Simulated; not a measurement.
# How methods differ on AlSiH5 (AlH2(SiH3))

AlSiH5: 7 atoms, total charge 0, spin state singlet. SMILES: `[H][Al]([H])[SiH3]`. Geometry: a GFN2-xTB relaxation, a rough one for these elements and not checked as a minimum.

Each level gives the vertical ionisation energy (to the doublet cation) (eV). The values are calculated.

| level | kind | program | value (eV) | less CCSD(T)/STO-3G | CPU time (all runs) |
| --- | --- | --- | --- | --- | --- |
| HF/STO-3G | Hartree–Fock | unnamed code | 7.35 | +0.16 | 0.44 s |
| SVWN5/STO-3G | LDA | unnamed code | 7.72 | +0.53 | 3.3 s |
| BLYP/STO-3G | GGA | unnamed code | 7.74 | +0.55 | 4.9 s |
| r2SCAN/STO-3G | meta-GGA | unnamed code | 7.97 | +0.78 | 12 s |
| B3LYP/STO-3G | global hybrid | unnamed code | 8.05 | +0.86 | 5.3 s |
| BHLYP/STO-3G | global hybrid | unnamed code | 8.06 | +0.87 | 5.2 s |
| PBE0/STO-3G | global hybrid | unnamed code | 7.99 | +0.80 | 4.8 s |
| wB97X/STO-3G | range-separated hybrid | unnamed code | 8.12 | +0.93 | 23 s |
| MP2/STO-3G | perturbation theory | unnamed code | 7.34 | +0.15 | 0.45 s |
| CCSD(T)/STO-3G | coupled cluster or CI | unnamed code | 7.19 | 0.00 | 0.61 s |

Differences are taken from CCSD(T)/STO-3G for orientation; it has basis-set and higher-order errors of its own. The values span 7.19 to 8.12 eV. All rows use very small basis sets, so even the best lies far from the true value. Times are those of the runs behind each value, whatever else they computed, on shared processors: orders of magnitude only.

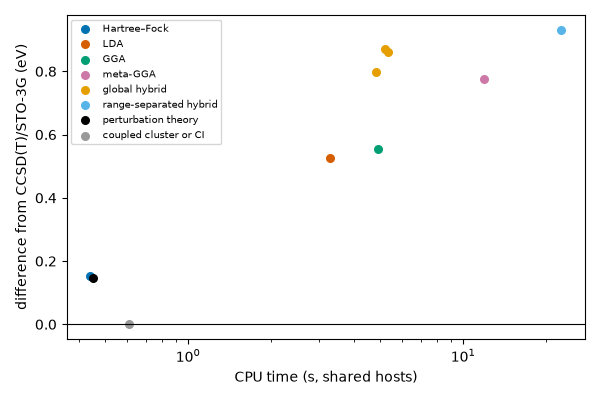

Difference from CCSD(T)/STO-3G against processor time, one point a level.

Hardware for the timed runs behind this: one thread of Arm Neoverse V1. The hosts were shared with other jobs. The program was a development build.
